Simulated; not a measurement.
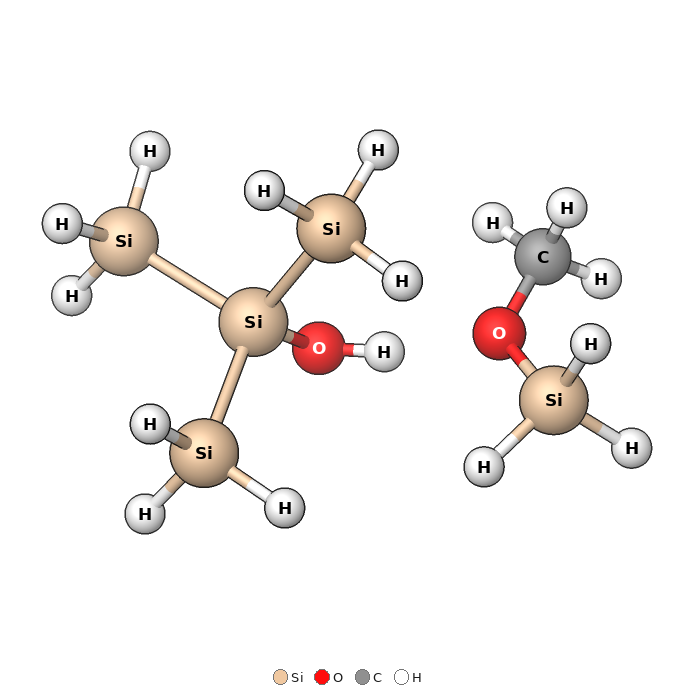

Computed geometry: PBE0-D4/def2-TZVP optimisation. Properties computed with RKS PBE0-D4/def2-TZVPP.

What does the calculation give?

The species is CH₁₆O₂Si₅.
- HOMO energy (Kohn–Sham orbital): −7.17 eV
- LUMO energy (Kohn–Sham orbital): −0.76 eV
- HOMO–LUMO gap: 6.41 eV
- dispersion correction: −60.7 kJ/mol

Timing: the PBE0-D4/def2-TZVPP run behind this (24 atoms in its input) took 2.6 s on one NVIDIA H100 GPU, with 4 threads of AMD EPYC 7R13. The host and GPU were shared, so the time is rough. The program was a development build.
